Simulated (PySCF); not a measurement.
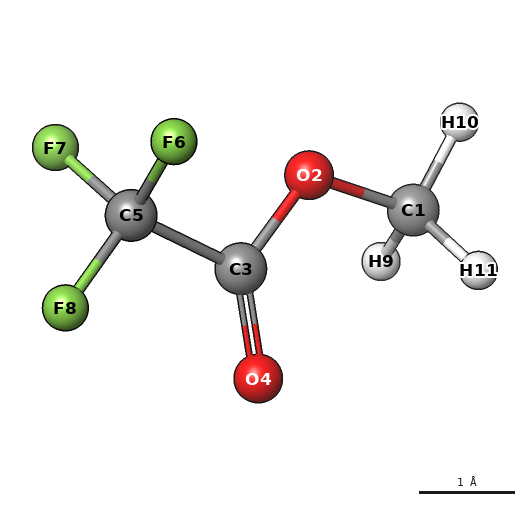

The atoms are numbered. The computed structure is the end point of a PBE0-D3(BJ)/def2-SVP optimisation. No frequency run is at hand to confirm it as a minimum.

What are the angles O2–C1–H9, O2–C1–H10, O2–C1–H11, C1–O2–C3, O2–C3–O4, O2–C3–C5, O4–C3–C5, C3–C5–F6, C3–C5–F7, C3–C5–F8, F6–C5–F7, F6–C5–F8, F7–C5–F8?

| angle | degrees |
| --- | --- |
| O2–C1–H9 | 110.4 |
| O2–C1–H10 | 106.2 |
| O2–C1–H11 | 110.5 |
| C1–O2–C3 | 116.1 |
| O2–C3–O4 | 126.6 |
| O2–C3–C5 | 109.6 |
| O4–C3–C5 | 123.7 |
| C3–C5–F6 | 110.7 |
| C3–C5–F7 | 110.0 |
| C3–C5–F8 | 110.3 |
| F6–C5–F7 | 108.3 |
| F6–C5–F8 | 108.8 |
| F7–C5–F8 | 108.7 |

Timing: the PBE0-D3(BJ)/def2-SVP geometry optimisation behind this (11 atoms in its input) took 45 s (wall time) on one thread (processor not recorded).
